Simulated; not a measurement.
# How the atoms sit in SiC

SiC in the tetragonal space group P4/mmm, with a = 2.790 Å and c = 2.513 Å. This is the relaxed structure, by PBEsol.

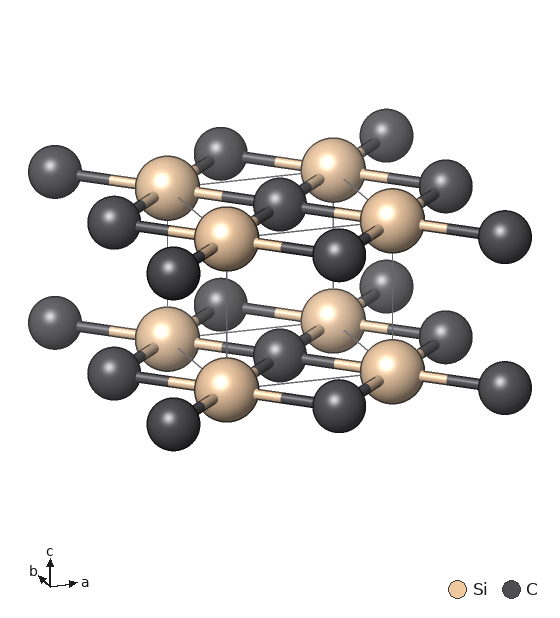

The frame is the conventional cell. Atoms beyond the cell are drawn where they complete the neighbours of those inside.

**How many C atoms surround each Si, and how are they arranged?** Four C, in a flat square, 1.97 Å away.

**And seen from C: to which atoms is it bound?** To four Si.

**Which formula do these two numbers give?** Each Si has 4 bonds to C and each C has 4 to Si, so there is 4/4 = 1 C for each Si: SiC.

This arrangement was built for the calculation; it isn't taken from a measured crystal.

Cost of the run (cell relaxation, PBEsol, SiC, 2 atoms, k-mesh 16×16×16, cutoff 1115.7 eV): 19 s of wall time on 4 threads of Arm Neoverse V1, shared host.
